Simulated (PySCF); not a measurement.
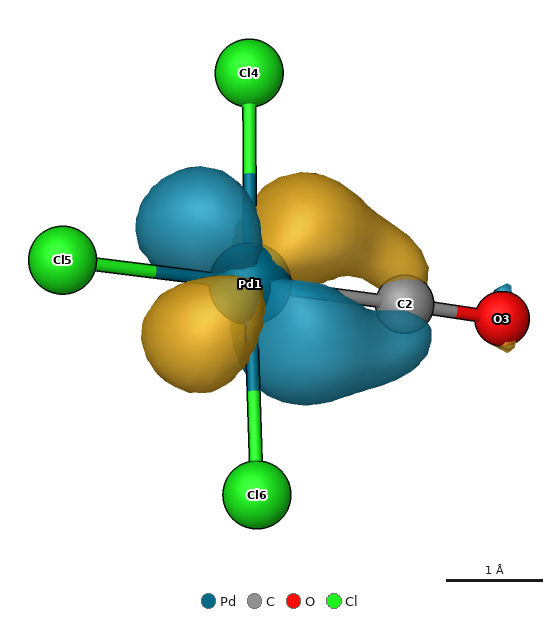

[Pd(CO)Cl3]- (CCl$_{3}$OPd, charge −1). Pipek–Mezey orbitals, occupied; each surface holds about 85 % of the orbital's density. Energies are diagonal elements of the Fock matrix.

Method: BP86/def2-SVPD; geometry: GFN2-xTB; program: PySCF. Core potentials replace the inner electrons of Pd; spin–orbit coupling isn't included. This is a single-reference result, which may miss multireference character in this system. No frequency check shows the geometry to be a minimum. GFN2-xTB bond lengths at metals and heavier atoms can be off by up to 0.1 Å and shapes distorted, which carries into these values.

Cartesian coordinates (Å):

```
Pd1     -0.0014    0.0149    0.0011
C2       0.2009    1.8186   -0.0006
O3       0.3428    2.9579   -0.0104
Cl4     -2.2908    0.2904    0.0044
Cl5     -0.2334   -2.1696   -0.0066
Cl6      2.2958   -0.1948    0.0044
```

Q: What does this orbital represent?

A: D orbital on Pd1 (Pd1 93 %, C2 6 %; −5.9 eV).

Cost of the run: 55 s on 1 thread of Arm Neoverse N1, with other jobs on the host, peak memory 0.57 GiB.
